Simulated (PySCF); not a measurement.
Input

```
{"job": {"kind": "epr", "basis": "pcH-1"}, "charge": 0, "multiplicity": 2}
F     -2.235782    -0.441723    -0.254384
C     -0.987762    -0.178049     0.128020
F     -1.049354     0.951379     0.862946
F     -0.649924    -1.142395     1.008719
O     -0.183930    -0.094963    -0.878101
Si     1.455470     0.228222    -0.718797
H      2.062675    -0.878135    -0.001669
H      1.597664     1.565077    -0.171299
```

Command:

```sh
OMP_NUM_THREADS=1 python probes_run.py task.json out
```

Geometry: GFN2-xTB.

All numbers below come from PySCF, UKS B3LYP, pcH-1 on C F H O Si, non-relativistic, mean-field spin-orbit, GIAO.

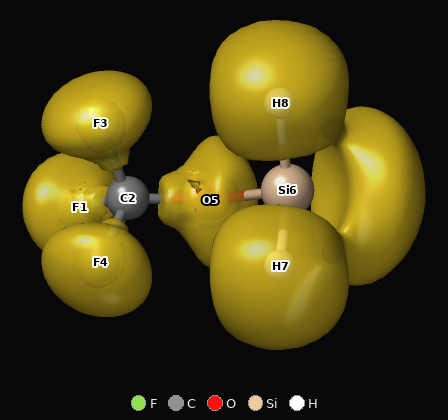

CH$_{2}$F$_{3}$OSi (SMILES FC(F)(F)O[SiH2]) (doublet). Isosurface of the ELF at 0.75 (yellow), seen at a tilt. Only the valence region is drawn (cores and ρ < 0.01 e/Å³ removed).

What do the ELF domains correspond to?

The surface consists of three regions on F in which the atom's valence shell and bonds are merged, one region on O in which the atom's valence shell and bonds are merged and one joined region spread over several atoms (H, Si), in which their bonds and any lone pairs are merged.

Values along some short contacts:
C–O (1.29 Å): the ELF peaks at about 0.90 between the atoms, as expected for a short, strongly polar bond. C–F (1.33 Å): the ELF peaks at about 0.85 between the atoms: a polar covalent bond.

The PySCF run behind this (8 atoms in its input) took 75 s of wall time on one thread (processor not recorded).
